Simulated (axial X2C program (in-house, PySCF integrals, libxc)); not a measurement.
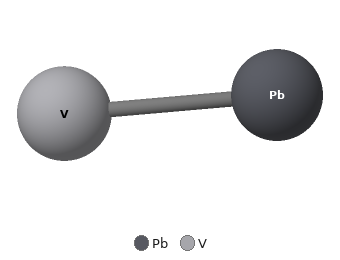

The molecule at the reference distance of 2.837 Å.

# PbV: relativistic diatomic calculation

System: PbV, single determinant with M_S = 7/2 and |Λ| = 1 (not the lowest found).
Method: PBE0, spin-free X2C-1e, Pb dyall-cv3z, V dyall-cv3z (cores contracted) (axial X2C program (in-house, PySCF integrals, libxc)).

### Input file
```
{"zs": [82, 23], "q": 0, "bas": ["dyall-cv3z", "dyall-cv3z"], "levels": ["PBE0", "HF", "r2SCAN0"], "cc": true, "r0": 2.78, "thr": -1.0, "nmax": 90, "npts": 10, "nst": 2, "ntry": 6}
```

The line is the task of a batch: nuclear charges, charge, bases, the levels to run, a first guess of the distance and further settings. This report covers PBE0 without spin-orbit coupling. The log is that of the reference distance 2.837 Å.

Hardware: 1 thread of Arm Neoverse V2, 24 GiB of memory available, shared host.

The run was one of a batch that the task file lists, launched with:
```bash
python <driver script> task.json out
```

### The program's output
```
spin-free X2C-1e  PBE0
basis functions 278  fitting functions 1499  grid points 5803
iter        total energy     max residual
   1     -21832.823005136     2.56e+01
   2     -21833.713981873     2.22e+01
   3     -21834.599644886     1.31e+01
   4     -21834.890262536     3.72e+00
   5     -21834.964781665     2.43e+00
   6     -21834.997494836     1.21e+00
   7     -21835.015423175     4.82e-01
   8     -21835.022220347     2.42e-01
   9     -21835.023432604     4.16e-02
  10     -21835.023751925     1.28e-01
  11     -21835.023901145     2.08e-02
  12     -21835.023937368     1.67e-02
  13     -21835.023943512     6.05e-03
  14     -21835.023946054     4.52e-03
  15     -21835.023947449     2.30e-03
  16     -21835.023948308     9.94e-04
  17     -21835.023948843     8.51e-04
  18     -21835.023949013     6.20e-04
  19     -21835.023949056     2.14e-04
  20     -21835.023949070     9.39e-05
  21     -21835.023949073     5.28e-05
  22     -21835.023949074     1.63e-05
converged
one-electron -30582.01371410  Coulomb 8835.74340929  exact exchange -108.44706744  xc functional -332.09657322  nuclear repulsion 351.78999640
```

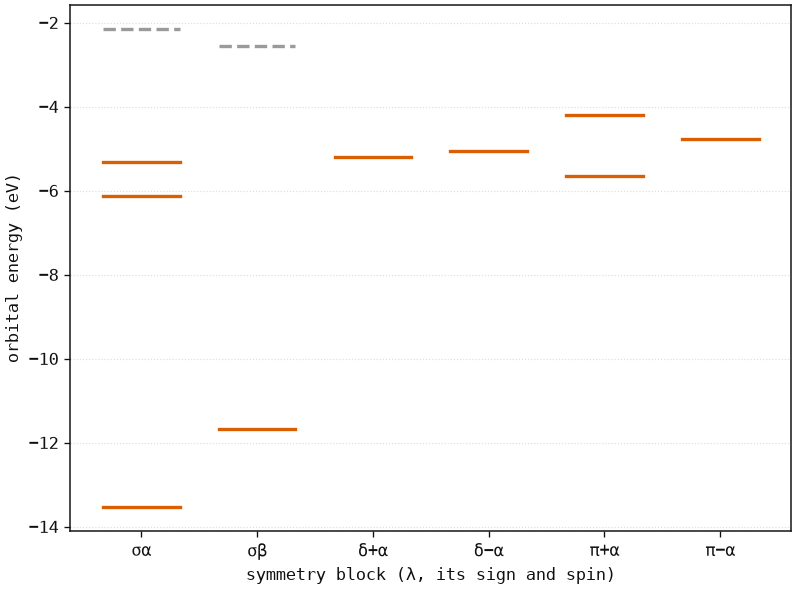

Orbital energies near the frontier at 2.84 Å, filled (solid) and empty (dashed); a label such as π−α means λ = −1 and α spin. The highest filled orbital (π+α; 60 % Pb p, 24 % V d) lies at −4.20 eV, the lowest empty one (σβ; 65 % Pb p, 29 % V s) at −2.55 eV.

### What the run reported

- outcome: not converged in a step after the SCF shown
- largest ⟨S²⟩ along the curve: 15.75
- wall time: 7.9 s
- peak memory: 0.75 GiB

### What went wrong

The SCF whose log is shown converged, but a later step did not. The run therefore gave no full result.
